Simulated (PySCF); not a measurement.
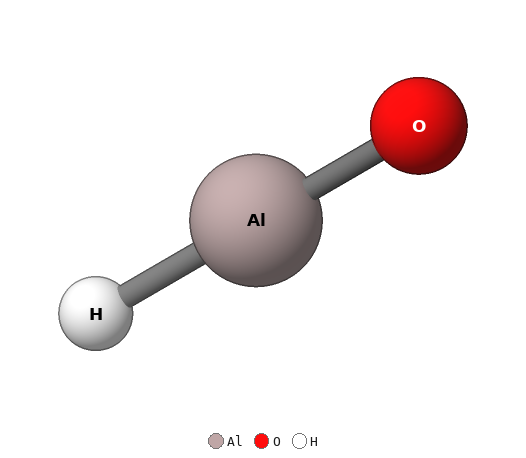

The geometry was computed by an optimisation with PBE0-D4/def2-TZVP. No frequency run is at hand to confirm it as a minimum.

What is the molecular formula?

Answer. AlHO, 3 atoms: 1 aluminium, 1 hydrogen and 1 oxygen.

Count the bonded pairs by element.

Answer. 1 Al–O, 1 Al–H. Sticks follow a distance rule.

Give the symmetry (Schoenflies symbol).

Answer. C∞v.

Run time: the PBE0-D4/def2-TZVP relaxation behind this (3 atoms in its input) took 12 s on 4 threads of Arm Neoverse V2. The host was shared with other jobs, which can slow a run.
